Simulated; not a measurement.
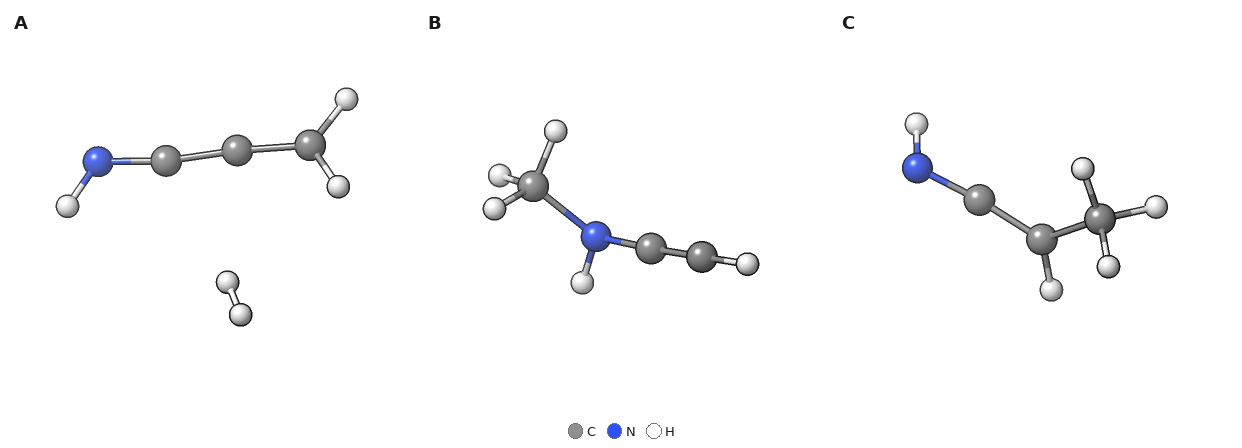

3 stationary structures of one formula. Geometries: PBE-D4/def2-SVP. Electronic energies: PBE-D4/def2-SVP, without zero-point energy. No frequency run is at hand to confirm each as a minimum. Each is one conformer, not always the lowest.

Rank them by energy, lowest first.

Answer. C is lowest; B lies 24.7 kcal/mol above it, A lies 48.8 kcal/mol above it.

Time and hardware: 3 timed runs behind this (inputs of 9 atoms) needed 13 to 84 s of wall time each, on 2 threads of Arm Neoverse V1. The hosts were shared, so the times are rough. The program was a development build.
